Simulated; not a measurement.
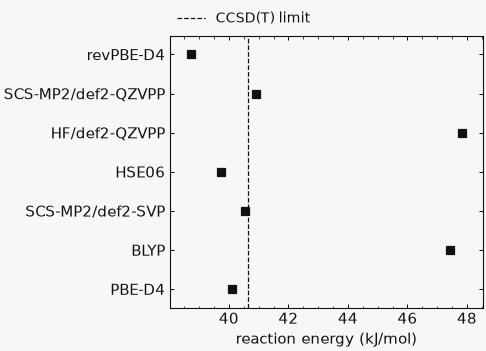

Electronic reaction energy of CH₃FOSi (CO[Si]F) [singlet] + H₂O (O) → CH₄O₂Si (CO[Si]O) [singlet] + HF (F) (SMILES in brackets) at several levels (functionals in def2-TZVPP unless a basis is named), isolated molecules at PBE0-D4 triple-zeta geometries, minima by their frequencies, no zero-point or thermal terms. The line is frozen-core CCSD(T) at the basis limit (MP2 extrapolated from triple and quadruple zeta, plus CCSD(T) less MP2 in a smaller set). No dispersion term is added to HSE06 and BLYP. The distance of SCS-MP2/def2-QZVPP and SCS-MP2/def2-SVP to the limit includes basis error.

**Which level comes closest to the line (CCSD(T) limit), and which misses most?**

Closest SCS-MP2/def2-SVP (40.5 kJ/mol), against 40.6 kJ/mol; farthest HF/def2-QZVPP (47.8 kJ/mol).

**What do zero-point energy and temperature add?**

Zero-point change −1.2 kJ/mol; at 298.15 K and 1 bar the CCSD(T) limit plus thermal terms gives an enthalpy of reaction of 39.1 and a free energy of 42.9 kJ/mol (harmonic PBE0-D4 modes, ideal gas).

Note: one conformer of each flexible molecule.
